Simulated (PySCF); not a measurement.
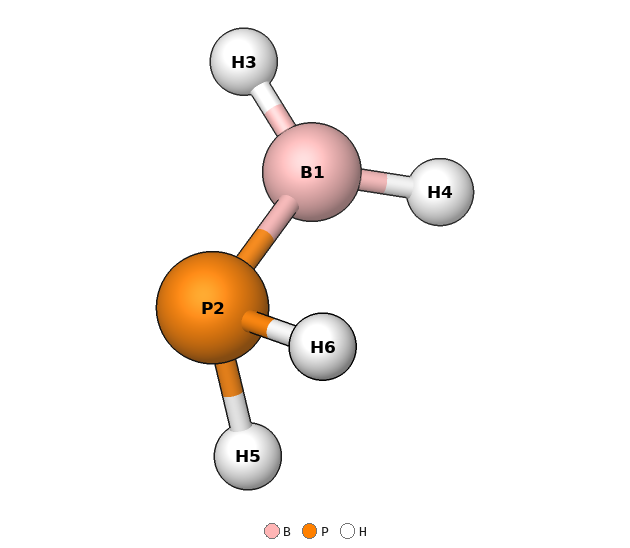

Charge −1, doublet. The geometry was computed by an optimisation with GFN2-xTB. No frequency run is at hand to confirm it as a minimum. Computed with UKS B3LYP, pcH-1 on B H P, non-relativistic (PySCF 2.14.0). Fermi-contact and spin-dipolar terms alone, no spin-orbit part.

Which nucleus has the largest dipolar (anisotropic) hyperfine coupling?

Answer. 11B at B1: principal values −35.7, −34.7, 70.4 MHz.

List the isotropic and dipolar parts for the nuclei with the largest dipolar parts, one of each equivalent set.

```csv
atom,isotope,a_iso (MHz),dipolar part (MHz)
B1,11B,43.4,"−35.7, −34.7, 70.4"
H3,1H,−45.7,"−19.3, 5.1, 14.2"
H4,1H,−42.5,"−18.7, 4.2, 14.5"
P2,31P,−70.7,"−7.5, −0.2, 7.7"
H5,1H,133.3,"−3.0, −1.6, 4.6"
```

The geometry is semi-empirical. Around B, P such bond lengths and angles can be off by a tenth of an ångström or more and by several degrees, and values that hang on the shape move with them.

Timing: the PySCF run behind this (6 atoms in its input) took 9.8 s of wall time on one thread of Arm Neoverse V1, with a peak memory of 0.3 GiB. The host was shared, so the time is rough.
